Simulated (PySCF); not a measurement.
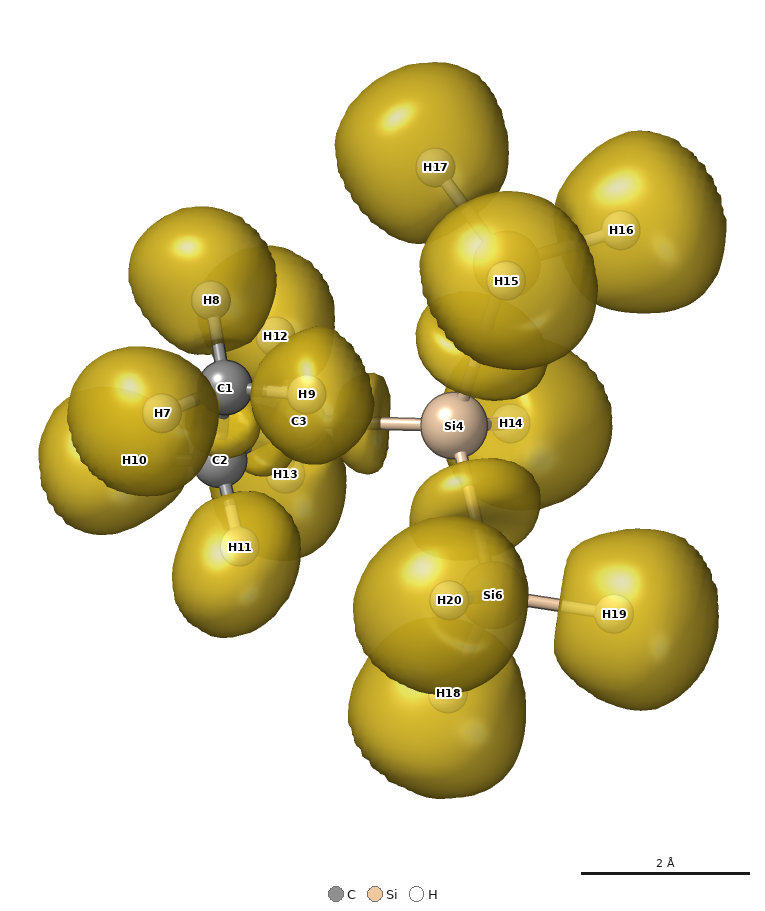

Figure 1: C3H14Si3 (SMILES CCC[SiH]([SiH3])[SiH3]). Isosurface of the electron localisation function at 0.8 (yellow), seen at a tilt. Core shells and regions of very low density are left out.

Geometry: GFN2-xTB.

All numbers below come from PySCF 2.14.0, PBE0/pcSseg-1, SCF density, gas phase, non-relativistic.

```yaml
atoms:
  - { symbol: C, position_ang: [-1.8029, 0.0930, 1.0136] }
  - { symbol: C, position_ang: [-1.6986, -0.7021, -0.2810] }
  - { symbol: C, position_ang: [-0.8171, -0.0231, -1.3243] }
  - { symbol: Si, position_ang: [1.0173, 0.1989, -0.8009] }
  - { symbol: Si, position_ang: [1.2984, 2.1321, 0.4611] }
  - { symbol: Si, position_ang: [1.7892, -1.7857, 0.1313] }
  - { symbol: H, position_ang: [-2.5165, -0.3741, 1.6897] }
  - { symbol: H, position_ang: [-2.1370, 1.1092, 0.8127] }
  - { symbol: H, position_ang: [-0.8403, 0.1437, 1.5182] }
  - { symbol: H, position_ang: [-2.7035, -0.8388, -0.6929] }
  - { symbol: H, position_ang: [-1.2991, -1.6963, -0.0606] }
  - { symbol: H, position_ang: [-1.2506, 0.9481, -1.5745] }
  - { symbol: H, position_ang: [-0.8513, -0.6166, -2.2406] }
  - { symbol: H, position_ang: [1.7094, 0.4111, -2.0967] }
  - { symbol: H, position_ang: [1.2884, 1.8571, 1.9031] }
  - { symbol: H, position_ang: [2.5837, 2.7780, 0.1832] }
  - { symbol: H, position_ang: [0.2708, 3.1553, 0.2399] }
  - { symbol: H, position_ang: [1.4598, -2.9919, -0.6352] }
  - { symbol: H, position_ang: [3.2474, -1.7765, 0.2743] }
  - { symbol: H, position_ang: [1.2475, -2.0107, 1.4766] }
```

### Identify the bonds, lone pairs and shells in this picture.

At this value the surface marks out two regions between bonded C–C atoms (shared pairs), one region between bonded C–Si atoms (shared pairs), two regions between bonded Si–Si atoms (shared pairs) and 14 regions around hydrogen nuclei.

Values along some short contacts:
C–C (1.52 Å): the ELF peaks at about 0.95 between the atoms (localised, covalent bonding). C–Si (1.92 Å): the ELF peaks at about 0.95 between the atoms (a covalent bond).

Timing: the PBE0/pcSseg-1 NMR shielding run behind this (20 atoms in its input) took 23 s on one thread of AMD EPYC 9R45, with a peak memory of 0.87 GiB. The host was shared with other jobs.
